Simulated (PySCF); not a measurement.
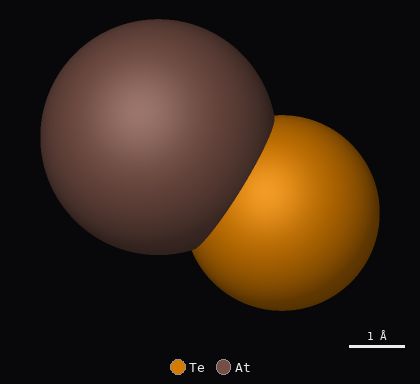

A diatomic species, drawn at its r2SCAN/cc-pVDZ(-PP) (UKS) bond length. State: charge +1, triplet. Singly occupied orbitals: π↑↑. Program: PySCF 2.14.0; Te cc-pVDZ-PP with ECP28, At cc-pVDZ-PP with ECP60; scalar-relativistic core potentials.

Give the equilibrium distance, the harmonic wavenumber and the dissociation energy to ground-configuration atoms with CCSD/cc-pVDZ(-PP) (UHF); MP2/cc-pVDZ(-PP) (UHF); SCS-MP2/cc-pVDZ(-PP) (UHF); r2SCAN/cc-pVDZ(-PP) (UKS).

The species is TeAt⁺.

| level | r_e (Å) | ω_e (cm⁻¹) | D_e (eV) |
| --- | --- | --- | --- |
| CCSD/cc-pVDZ(-PP) (UHF) | 2.717 | 198 | 1.66 |
| MP2/cc-pVDZ(-PP) (UHF) | 2.670 | 226 | 1.69 |
| SCS-MP2/cc-pVDZ(-PP) (UHF) | 2.683 | 219 | 1.58 |
| r2SCAN/cc-pVDZ(-PP) (UKS) | 2.682 | 212 | 2.65 |
